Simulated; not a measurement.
# Scatterers in a linear La chain

Which defect blocks the current most, and in which spin?

Main program and level: unnamed code; DFT PBEsol, plane waves, PAW; relaxation of a chain's period, in the first sound run; inputs show where later runs differ.

## (1) Set-up

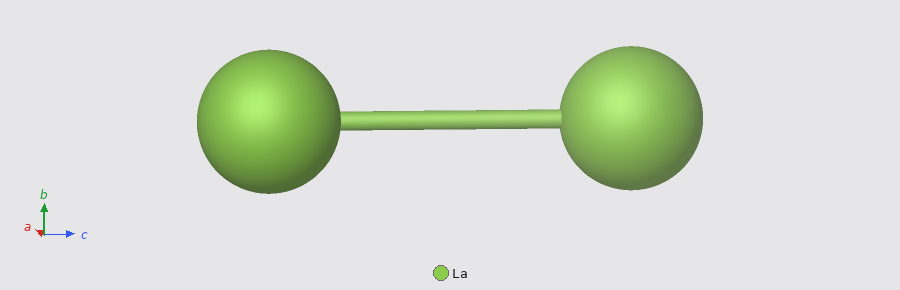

The starting structure, seen from the side, with the c axis across the page (lanthanum green). Some periodic images of atoms are drawn too.

The cell holds 1 atom: 1 La. Its edges and angles: a = 7.500 Å, b = 7.500 Å, c = 3.850 Å, α = 90.0°, β = 90.0°, γ = 90.0°. Vacuum lies along a and b. The structure's axis is c.

## (2) Relaxing the period

Band widths follow the bond lengths, so the chain is relaxed first. The atoms and the third cell vector are free; the box across stays fixed as vacuum. Moments are seeded so that a magnetic state can form if it lies lower. A Fermi-Dirac smearing is set since the result may be a metal. The pressure printed is a third of the stress's trace over the whole box, vacuum included; only the stress along the axis is relaxed.

The input, input.yaml:

```yaml
crystal:
  lattice:
    - [7.5, 0.0, 0.0]
    - [0.0, 7.5, 0.0]
    - [0.0, 0.0, 3.8502]
  atoms:
    - { symbol: La, position: [0.5, 0.5, 0.0], spin: 1.0 }
magnetization:
  spin_polarized: true
kpoints:
  mp_grid: { grid: [1, 1, 21] }
scf:
  occupations: { method: fermi_dirac, width: 0.05 }
hamiltonian:
  xc: pbesol
relax:
  cell: { fix: [a, b, alpha, beta, gamma] }
  max_steps: 60
```

Launch:

```bash
$ dft run input.yaml --threads 4 --pin off --max-ram 8192MiB --backend cpu --events-out ev --progress --plain --runs-dir out
```

Numbers of over 12 decimals in the logs are rounded to 6 here.

Log:

```text
Engine: dft, aarch64-unknown-linux-gnu
Pseudopotentials: kind: paw
Pseudopotential: La, paw, valence charge 11, recommended cutoff 420 eV (normal), La.paw
Functional definition: PBEsol
  exchange = pbesol_x
  correlation = pbesol_c
Crystal: 1 atoms, lattice volume = 216.574 Å³
Basis set: ecut = 420 eV, 4229 PW (Γ), exchange–correlation on 108×108×54 points (8 copies of the dense FFT grid, shifted against one another)
Bands: 10, of which v1, the nominal top of the filled ones, is band 6 counted from 1 (5 counted from 0)
Symmetry: 16 space group operations
Space group: P4/mmm (ITA 123), of the structure as read, at distance tolerance 6.0e-5 Å
Magnetic group: BNS 123.339 (UNI 999), of the structure as read, at distance tolerance 6.0e-5 Å
k-points: 11 of 21
Non-local potential: La, projectors of the file, l = 0: 3, l = 1: 2, l = 2: 2, l = 3: 3
PAW form: soft (Blöchl's): semilocal exchange-correlation on the pseudo side does not see the compensation charge
PAW frozen core: La, regenerated for the run's functional, and the local potential with it (the file was generated under x = pbe(κ = 0.804, μ = 0.219515), c = pbe(β = 0.066725))
PAW one-centre angular grid: La, 590 points (default); XC on 64 Gauss nodes
Initial density: superposition of atomic densities (neutral atoms: chi_scale 0, normalization atom)
Starting moments: Σ|m| = 1 μB on 1 of 1 site
Initial wavefunctions: pseudopotential atomic-orbital guess
Functional: x = pbesol(κ = 0.804, μ = 0.123457), c = pbesol(β = 0.046)
SCF iter   1: F=—  HF=-6158.545535 eV  |F-HF|=—  |Δ(HF+E_count)|=         —  Δρ=2.39e-2 (↑2.39e-2 ↓5.38e-3)  dr2=3.51e0  dr2_m=2.41e-1  M=1.735 μB ∫|m|=1.735 μB  β_m=0.30  ethr=3.10e-3  ⟨swp⟩=4.4  Hψ=2574  notcnv=0
Mixer restart at iter 1: flushing history
automatic band count: the SCF goes on with 14 bands, as 10 were too few: the levels above may hold too much charge
preconditioner: auto → LDOS  [metal: Δε(μ)=0.017 eV  Ē_g=1.001 eV  σ=0.050 eV  W_gap=0.09  n_scr=10 (ndim 8)  ℏωp=4.4 eV  f_vac=0.356  D(μ)=10.55/eV (n_scr^D=86)]
spin=Collinear: LDOS preconditioning applied to the charge; magnetization (m = ρ↑ − ρ↓) channel mixes plain (no charge-response kernel on spin).
SCF iter   2: F=—  HF=-6158.356296 eV  |F-HF|=—  |Δ(HF+E_count)|=   1.89e-1  Δρ=1.29e-2 (↑1.29e-2 ↓4.59e-3)  dr2=1.66e0  dr2_m=4.73e-2  M=1.747 μB ∫|m|=1.747 μB  β_m=0.51  ethr=3.10e-3  ⟨swp⟩=1.8  Hψ=547  notcnv=0  defer=2
SCF iter   3: F=—  HF=-6158.231231 eV  |F-HF|=—  |Δ(HF+E_count)|=   1.25e-1  Δρ=4.31e-3 (↑2.55e-3 ↓4.31e-3)  dr2=1.79e-1  dr2_m=9.30e-3  M=1.835 μB ∫|m|=1.835 μB  β_m=0.65  ethr=3.10e-3  ⟨swp⟩=2.6  Hψ=690  notcnv=0
SCF iter   4: F=—  HF=-6158.248045 eV  |F-HF|=—  |Δ(HF+E_count)|=         —  Δρ=4.28e-3 (↑4.28e-3 ↓2.08e-3)  dr2=1.20e-2  dr2_m=1.90e-2  M=1.870 μB ∫|m|=1.870 μB  β_m=0.65  ethr=1.62e-3  ⟨swp⟩=2.2  Hψ=586  notcnv=0  defer=2
Mixer restart at iter 4: flushing history
SCF iter   5: F=—  HF=-6158.254589 eV  |F-HF|=—  |Δ(HF+E_count)|=   6.54e-3  Δρ=8.15e-4 (↑5.04e-4 ↓8.15e-4)  dr2=5.71e-3  dr2_m=2.97e-4  M=1.915 μB ∫|m|=1.915 μB  β_m=0.66  ethr=1.10e-4  ⟨swp⟩=2.6  Hψ=595  notcnv=0
SCF iter   6: F=—  HF=-6158.255427 eV  |F-HF|=—  |Δ(HF+E_count)|=   8.38e-4  Δρ=1.03e-3 (↑1.03e-3 ↓4.71e-4)  dr2=1.26e-3  dr2_m=1.01e-3  M=1.916 μB ∫|m|=1.916 μB  β_m=0.83  ethr=5.19e-5  ⟨swp⟩=2.0  Hψ=422  notcnv=0
SCF iter   7: F=—  HF=-6158.256522 eV  |F-HF|=—  |Δ(HF+E_count)|=   1.09e-3  Δρ=2.33e-4 (↑2.33e-4 ↓6.16e-5)  dr2=2.75e-4  dr2_m=2.64e-5  M=1.935 μB ∫|m|=1.935 μB  β_m=0.92  ethr=1.15e-5  ⟨swp⟩=2.5  Hψ=621  notcnv=0
SCF iter   8: F=—  HF=-6158.256616 eV  |F-HF|=—  |Δ(HF+E_count)|=   9.38e-5  Δρ=9.26e-5 (↑9.26e-5 ↓2.57e-5)  dr2=3.46e-5  dr2_m=3.72e-6  M=1.937 μB ∫|m|=1.937 μB  β_m=0.88  ethr=2.50e-6  ⟨swp⟩=1.8  Hψ=355  notcnv=0
SCF iter   9: F=—  HF=-6158.256634 eV  |F-HF|=—  |Δ(HF+E_count)|=   1.83e-5  Δρ=1.65e-5 (↑1.65e-5 ↓1.65e-5)  dr2=1.04e-6  dr2_m=4.30e-7  M=1.937 μB ∫|m|=1.937 μB  β_m=0.94  ethr=3.14e-7  ⟨swp⟩=2.8  Hψ=468  notcnv=0
SCF iter  10: F=—  HF=-6158.256640 eV  |F-HF|=—  |Δ(HF+E_count)|=   6.24e-6  Δρ=1.13e-5 (↑1.13e-5 ↓6.72e-6)  dr2=2.36e-7  dr2_m=1.20e-7  M=1.938 μB ∫|m|=1.938 μB  β_m=0.97  ethr=9.46e-9  ⟨swp⟩=2.2  Hψ=490  notcnv=0
SCF iter  11: F=—  HF=-6158.256641 eV  |F-HF|=—  |Δ(HF+E_count)|=   7.49e-7  Δρ=1.90e-6 (↑1.80e-6 ↓1.90e-6)  dr2=2.04e-8  dr2_m=5.27e-9  M=1.938 μB ∫|m|=1.938 μB  β_m=0.99  ethr=2.15e-9  ⟨swp⟩=2.2  Hψ=507  notcnv=0
SCF iter  12: F=—  HF=-6158.256641 eV  |F-HF|=—  |Δ(HF+E_count)|=   8.91e-8  Δρ=6.90e-7 (↑6.90e-7 ↓4.51e-7)  dr2=1.58e-9  dr2_m=4.32e-10  M=1.938 μB ∫|m|=1.938 μB  β_m=0.99  ethr=1.85e-10  ⟨swp⟩=2.3  Hψ=543  notcnv=0
SCF iter  13: F=-6158.256641 eV  HF=-6158.256641 eV  |F-HF|=3.91e-11  |Δ(HF+E_count)|=   5.63e-9  Δρ=2.22e-7 (↑2.22e-7 ↓5.81e-8)  dr2=1.92e-10  dr2_m=2.57e-11  M=1.938 μB ∫|m|=1.938 μB  ethr=1.44e-11  ⟨swp⟩=2.0  Hψ=916  notcnv=0
SCF 1 converged in 13 iterations: F = -6158.256641 eV  dr2 = 1.92e-10
  greatest PAW one-centre occupation: 0.973 electrons in one spin orbital (limit 2), on the La atom at site 0 (counted from 0), in its partial waves of l = 0
relax step   1: F+E_penalty+E_count = -6158.25664105 eV  Δ(F+E_penalty+E_count) = +0.000e0 eV  max|allowed force component| = 0.000e0 eV/Å  Δτ_max = 0.0000 Å  P = -1.241 GPa  Ω = 216.574 Å³  fix = [a, b, alpha, beta, gamma]  reactions: a -0.648, b -0.648 GPa  (13 SCF iters, dr2 threshold 1.00e-7 eV, accepted)
Crystal: 1 atoms, lattice volume = 208.591 Å³
Basis set: ecut = 420 eV, 4077 PW (Γ), exchange–correlation on 108×108×54 points (8 copies of the dense FFT grid, shifted against one another)
Bands: 14, of which v1, the nominal top of the filled ones, is band 6 counted from 1 (5 counted from 0)
Initial density: handed on by an earlier stage of this run
Starting moments: Σ|m| = 1 μB on 1 of 1 site; this step starts from the density that it was given
Initial wavefunctions: those handed on with the density
iter 1 solved again at ethr=1.06e-4 eV; its pass at ethr=3.10e-3 eV (dr2=1.17e-2 eV) is discarded
SCF iter   1: F=—  HF=-6158.371765 eV  |F-HF|=—  |Δ(HF+E_count)|=         —  Δρ=1.08e-3 (↑1.08e-3 ↓4.56e-4)  dr2=1.23e-2  dr2_m=3.86e-4  M=1.944 μB ∫|m|=1.944 μB  β_m=0.30  ethr=1.06e-4  ⟨swp⟩=1.4  Hψ=2497  notcnv=0
preconditioner: auto → LDOS  [metal: Δε(μ)=0.032 eV  Ē_g=1.276 eV  σ=0.050 eV  W_gap=0.16  n_scr=8 (ndim 8)  ℏωp=4.5 eV  f_vac=0.289  D(μ)=3.59/eV (n_scr^D=14)]
spin=Collinear: LDOS preconditioning applied to the charge; magnetization (m = ρ↑ − ρ↓) channel mixes plain (no charge-response kernel on spin).
[...]
SCF 3 converged in 10 iterations: F = -6158.504691 eV  dr2 = 7.37e-10
relax step   3: F+E_penalty+E_count = -6158.50469104 eV  Δ(F+E_penalty+E_count) = -1.320e-1 eV  max|allowed force component| = 0.000e0 eV/Å  Δτ_max = 0.0000 Å  P = -1.060 GPa  Ω = 198.033 Å³  energy of the carried Pulay correction = +4.058e-5 eV  fix = [a, b, alpha, beta, gamma]  reactions: a -0.693, b -0.693 GPa  (10 SCF iters, dr2 threshold 1.00e-7 eV, accepted)
[...]
relax step   4: F+E_penalty+E_count = -6158.69794754 eV  Δ(F+E_penalty+E_count) = -1.933e-1 eV  max|allowed force component| = 0.000e0 eV/Å  Δτ_max = 0.0000 Å  P = -1.334 GPa  Ω = 187.204 Å³  energy of the carried Pulay correction = +6.564e-5 eV  fix = [a, b, alpha, beta, gamma]  reactions: a -0.636, b -0.636 GPa  (15 SCF iters, dr2 threshold 1.00e-7 eV, accepted)
[...]
relax step   5: F+E_penalty+E_count = -6158.85867596 eV  Δ(F+E_penalty+E_count) = -1.607e-1 eV  max|allowed force component| = 0.000e0 eV/Å  Δτ_max = 0.0000 Å  P = -1.145 GPa  Ω = 176.646 Å³  energy of the carried Pulay correction = +9.115e-5 eV  fix = [a, b, alpha, beta, gamma]  reactions: a -0.679, b -0.679 GPa  (9 SCF iters, dr2 threshold 1.00e-7 eV, accepted)
[...]
relax step   6: F+E_penalty+E_count = -6158.94821968 eV  Δ(F+E_penalty+E_count) = -8.954e-2 eV  max|allowed force component| = 0.000e0 eV/Å  Δτ_max = 0.0000 Å  P = -0.612 GPa  Ω = 166.088 Å³  energy of the carried Pulay correction = +1.178e-4 eV  fix = [a, b, alpha, beta, gamma]  reactions: a -0.731, b -0.731 GPa  (10 SCF iters, dr2 threshold 1.00e-7 eV, accepted)
[...]
relax step   7: F+E_penalty+E_count = -6158.95010886 eV  Δ(F+E_penalty+E_count) = -1.889e-3 eV  max|allowed force component| = 0.000e0 eV/Å  Δτ_max = 0.0000 Å  P = -0.461 GPa  Ω = 163.762 Å³  energy of the carried Pulay correction = +1.239e-4 eV  fix = [a, b, alpha, beta, gamma]  reactions: a -0.741, b -0.741 GPa  (15 SCF iters, dr2 threshold 1.00e-7 eV, accepted)
[...]
relax step   8: F+E_penalty+E_count = -6158.95027505 eV  Δ(F+E_penalty+E_count) = -1.662e-4 eV  max|allowed force component| = 0.000e0 eV/Å  Δτ_max = 0.0000 Å  P = -0.489 GPa  Ω = 164.231 Å³  energy of the carried Pulay correction = +1.226e-4 eV  fix = [a, b, alpha, beta, gamma]  reactions: a -0.739, b -0.739 GPa  (9 SCF iters, dr2 threshold 2.53e-8 eV, accepted)
Basis set: ecut = 420 eV, 3225 PW (Γ), exchange–correlation on 108×108×40 points (8 copies of the dense FFT grid, shifted against one another)
Initial wavefunctions: pseudopotential atomic-orbital guess (no wavefunctions were taken with the density)
iter 1 solved again at ethr=5.40e-7 eV; its pass at ethr=3.10e-3 eV (dr2=5.94e-5 eV) is discarded
SCF iter   1: F=—  HF=-6158.950036 eV  |F-HF|=—  |Δ(HF+E_count)|=         —  Δρ=2.05e-5 (↑2.05e-5 ↓2.05e-5)  dr2=4.20e-7  dr2_m=2.69e-12  M=0.000 μB ∫|m|=0.000 μB  β_m=0.65  ethr=5.40e-7  ⟨swp⟩=3.1  Hψ=2392  notcnv=0
preconditioner: auto → LDOS  [metal: Δε(μ)=0.072 eV  Ē_g=1.867 eV  σ=0.050 eV  W_gap=0.33  n_scr=8 (ndim 8)  ℏωp=5.0 eV  f_vac=0.356  D(μ)=3.09/eV (n_scr^D=12)]
spin=Collinear: LDOS preconditioning applied to the charge; magnetization (m = ρ↑ − ρ↓) channel mixes plain (no charge-response kernel on spin).
SCF iter   2: F=—  HF=-6158.950038 eV  |F-HF|=—  |Δ(HF+E_count)|=   1.57e-6  Δρ=7.36e-6 (↑7.36e-6 ↓7.34e-6)  dr2=1.10e-7  dr2_m=1.99e-12  M=0.000 μB ∫|m|=0.000 μB  β_m=0.56  ethr=3.82e-9  ⟨swp⟩=2.4  Hψ=416  notcnv=0
SCF iter   3: F=—  HF=-6158.950038 eV  |F-HF|=—  |Δ(HF+E_count)|=   1.87e-7  Δρ=1.95e-6 (↑1.95e-6 ↓1.94e-6)  dr2=1.69e-8  dr2_m=1.67e-12  M=0.000 μB ∫|m|=0.000 μB  β_m=0.74  ethr=1.00e-9  ⟨swp⟩=1.3  Hψ=332  notcnv=0
SCF iter   4: F=—  HF=-6158.950038 eV  |F-HF|=—  |Δ(HF+E_count)|=   8.85e-9  Δρ=6.06e-7 (↑5.88e-7 ↓6.06e-7)  dr2=1.17e-9  dr2_m=1.35e-12  M=0.000 μB ∫|m|=0.000 μB  β_m=0.87  ethr=1.53e-10  ⟨swp⟩=3.0  Hψ=440  notcnv=0
SCF iter   5: F=—  HF=-6158.950038 eV  |F-HF|=—  |Δ(HF+E_count)|=   1.39e-9  Δρ=1.76e-7 (↑1.64e-7 ↓1.76e-7)  dr2=1.06e-10  dr2_m=1.01e-12  M=0.000 μB ∫|m|=0.000 μB  β_m=0.88  ethr=1.07e-11  ⟨swp⟩=2.1  Hψ=362  notcnv=0
SCF iter   6: F=—  HF=-6158.950038 eV  |F-HF|=—  |Δ(HF+E_count)|=   7.33e-9  Δρ=6.75e-8 (↑5.13e-8 ↓6.75e-8)  dr2=1.17e-11  dr2_m=8.49e-13  M=0.000 μB ∫|m|=0.000 μB  β_m=0.94  ethr=1.00e-12  ⟨swp⟩=2.5  Hψ=416  notcnv=0
SCF iter   7: F=-6158.950038 eV  HF=-6158.950038 eV  |F-HF|=2.73e-12  |Δ(HF+E_count)|=  6.37e-12  Δρ=1.99e-8 (↑1.83e-8 ↓1.99e-8)  dr2=2.96e-13  dr2_m=3.89e-13  M=0.000 μB ∫|m|=0.000 μB  ethr=1.00e-12  ⟨swp⟩=4.0  Hψ=1068  notcnv=0
the starting moments were not kept: the SCF closed with an absolute magnetisation of 2.0e-5 μB, where they sum to 1 μB in size (1 site). That is at most 0.1 of that sum.
SCF 9 converged in 7 iterations: F = -6158.950038 eV  dr2 = 2.96e-13
relax step   9: F+E_penalty+E_count = -6158.95003778 eV  Δ(F+E_penalty+E_count) = +2.373e-4 eV  max|allowed force component| = 0.000e0 eV/Å  Δτ_max = 0.0000 Å  P = -0.488 GPa  Ω = 164.231 Å³  fix = [a, b, alpha, beta, gamma]  reactions: a -0.739, b -0.739 GPa  stress off target by 1.40e-2 GPa on what of the cell is left free  SCF on the basis re-selected at this cell (its energy is not comparable with the rows above)  (7 SCF iters)
basis re-selected at this cell: Δ(F+E_penalty+E_count) = +2.373e-4 eV, ΔP = +0.001 GPa vs the last step (what re-selecting the basis moved, of the pressure what is left beyond the Pulay correction that the steps carried, after the strain that the cell walked since its last selection, with what the two solves' SCF thresholds leave and, on support functions, any second-order correction that the steps lacked; it is no measure of the basis error at this ecutwfc). The dense FFT grid was sized anew with the basis: this SCF ran on 54×54×20 points, the steps before it on 54×54×27, so part of this shift can come from that change (see relax.cell in the input reference). [rest of the remark cut]
SCF converged after 7 iterations
Magnetization: 0.0000 μB (5.5000 up, 5.5000 down)
Absolute magnetization: 0.0000 μB (∫|ρ↑−ρ↓|, with the PAW one-centre terms)
Spin contamination: 0.0000 ħ² per cell (⟨S²⟩ above its minimum at these occupations)
Per-site moments (μB) at R_I (Å): [(1.0185957460720147e-5, 1.204359)]
Free energy (F): -6158.950038 eV
Harris-Foulkes:  -6158.950038 eV  (|F-HF|=2.73e-12)
Internal energy: -6158.926692 eV  (E = F + TS)
E sigma→0 (E₀):  -6158.938365 eV
Entropy (-TS):   -0.023346 eV (-23.346 meV/atom)
Fermi energy:    0.085338 eV
--- Per-component energies (eV) ---
  E_band       = -169.106238
  E_kinetic    = 194.024738
  E_local      = -1142.697525  (includes V_loc(G=0)·N_el)
  E_nonlocal   = 97.093266
  E_hartree    = 445.917874
  E_xc         = -136.467221
  E_vxc        = -144.795366  (∫ρ·V_xc dr)
  E_paw        = -5328.712183  (= ΣΔE_a)
  E_vpaw       = -64.567094  (= ΣTr[D̂ρ^β])
  E_aug_tail   = -0.000000  (compensation charges beyond the density's cutoff)
  E_ewald      = -288.255151
  E_core_change = 0.169509  (= ΣΔE_core)
  E_smearing   = -0.023346  (= −TS)
  E_closure    = -0.000000  (closes the sum)
  Σ components = -6158.950038   (vs F -6158.950038, Δ=0.00e0)
--- Forces (eV/Å), atoms counted from 1 ---
  atom   1  La    -0.00000000    -0.00000000     0.00000000
  max |Σ_I F_I| component: 1.58e-30 eV/Å
--- Stress (GPa, compression-positive) ---
       -0.738781       0.000000       0.000000
        0.000000      -0.738781       0.000000
        0.000000       0.000000       0.014006
  P = ⅓ Tr σ = -0.4879 GPa (-4.879 kbar)
--- Relaxed structure (8 steps of the walk, 8 accepted, 1 SCFs on fresh bases) ---
  F+E_penalty+E_count = -6158.95003778 eV   max|allowed force component| = 0.000e0 eV/Å   (the final SCF, on the basis selected at the relaxed cell)
  cell:  # Å, volume = 164.2307 Å³
    - [7.5, 0.0, 0.0]
    - [0.0, 7.5, 0.0]
    - [0.0, 0.0, 2.919657]
  atoms:
    - { symbol: La, position: [0.5, 0.5, 0.0] }
```

It took 17 s on 4 threads of Arm Neoverse V2, shared host; peak memory 0.48 GiB; 62 s of CPU time.

Relaxation path:

| step | energy less that of the first step (eV) | largest force component (eV/Å) | pressure (GPa) | volume (Å³) |
| --- | --- | --- | --- | --- |
| 1 | 0.0000 | 0.0000 | -1.24 | 216.57 |
| 2 | -0.1161 | 0.0000 | -1.18 | 208.59 |
| 3 | -0.2481 | 0.0000 | -1.06 | 198.03 |
| 4 | -0.4413 | 0.0000 | -1.33 | 187.20 |
| 5 | -0.6020 | 0.0000 | -1.14 | 176.65 |
| 6 | -0.6916 | 0.0000 | -0.61 | 166.09 |
| 7 | -0.6935 | 0.0000 | -0.46 | 163.76 |
| 8 | -0.6936 | 0.0000 | -0.49 | 164.23 |
| 9* | -0.6934 | 0.0000 | -0.49 | 164.23 |

Relaxation steps marked * repeat the geometry before them on a plane-wave basis chosen anew for their cell, so energy and pressure can jump there.

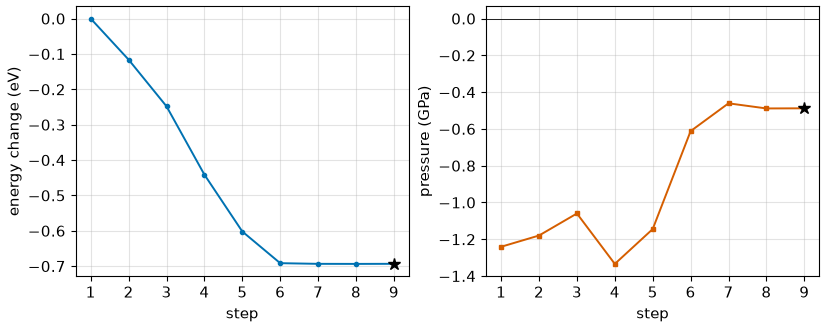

Energy and pressure along the relaxation. Stars mark steps on a basis chosen anew.

| cell as run | before | after | change |
| --- | --- | --- | --- |
| c (Å) | 3.850 | 2.920 | -24.2 % |

The relaxed structure:

```xyz
1
Lattice="7.5000 0.0000 0.0000 0.0000 7.5000 0.0000 0.0000 0.0000 2.9197" Properties=species:S:1:pos:R:3
La    3.7500    3.7500    0.0000
```

This step gave:

```yaml
energy_at_zero_smearing: -6158.9384 eV
cell_length_along_the_wire: 2.920 Å
```

The cell's length comes to 2.920 Å with no moment. That is -24 % against the start, more than a small adjustment.

The cell shrank by 24.2 % in its periodic edges.

(Continued in part 2 of 5.)

[Logs are printed without paths, hosts, clocks, repeated set-up lines and the standing remarks that a program may print on its own settings, such as how far it seeks lower states.]

[Hosts, paths, dates, database ids (printed as entryN), source tags and the programs' standing remarks are cut or masked in the printed files.]
